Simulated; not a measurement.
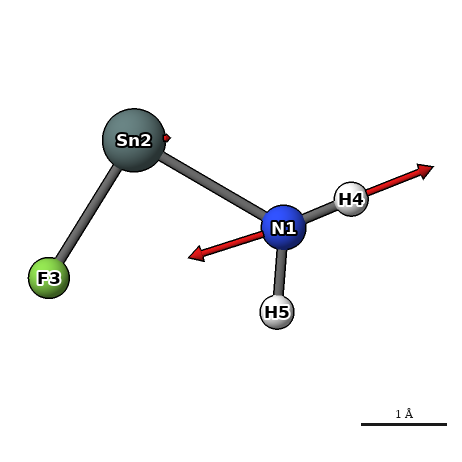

Arrows show the forces on the atoms, 0.09 Å of arrow for 1 eV/Å; forces under a tenth of the largest aren't drawn. Level of theory: PBE0-D4/def2-TZVPP.

**Along which bond is the force strongest?**

N1–H4, now 0.872 Å: the forces push its atoms apart, so a first step downhill lengthens it.

List the force components in the frame of the picture (x right, y up, z towards the viewer), in eV/Å.

```
atom      Fx     Fy     Fz
  N1  −10.09  −3.22  −0.70
 Sn2    1.11   0.08   0.08
  F3   −0.29  −0.49  −0.02
  H4    9.01   3.57   0.63
  H5    0.26   0.06   0.01
```

The PBE0-D4/def2-TZVPP run behind this (5 atoms in its input) took 3.7 s of wall time on 2 threads (processor not recorded). The program was a development build.
